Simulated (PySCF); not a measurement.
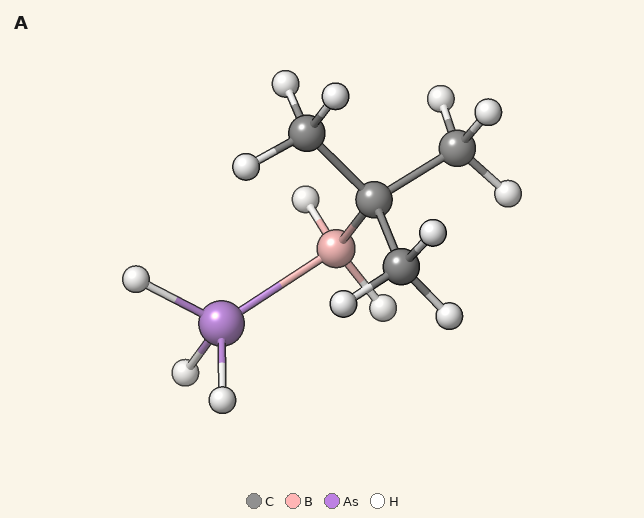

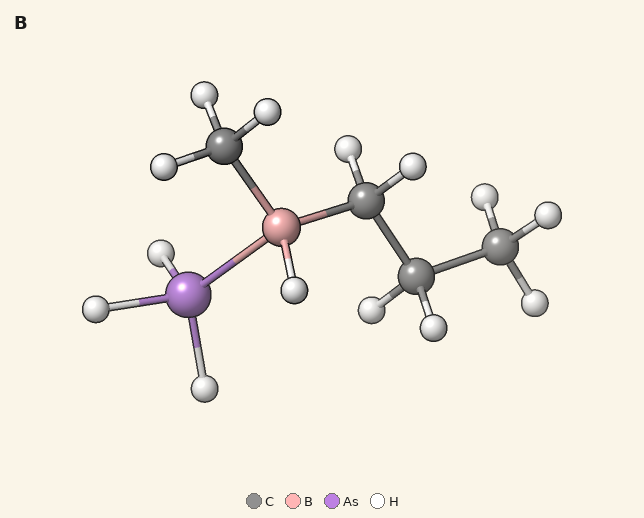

2 stationary structures of one formula. Geometries: PBE0-D3(BJ)/def2-SVP. Electronic energies: PBE0-D3(BJ)/def2-SVP (PySCF 2.14.0), without zero-point energy. No frequency run is at hand to confirm each as a minimum. Each is one conformer, not always the lowest.

**Which is lowest in energy, and by how much?**

B is lowest; A lies 23.5 kJ/mol above it. A is `CC(C)(C)[BH2-][AsH3+]`, B is `CCC[B@@H-](C)[AsH3+]`.

Of two timed runs behind this (PBE0-D3(BJ)/def2-SVP geometry optimisation; inputs of 20 atoms), the shorter needed 2.6 min of wall time and the longer 11 min, on one thread (processor not recorded).
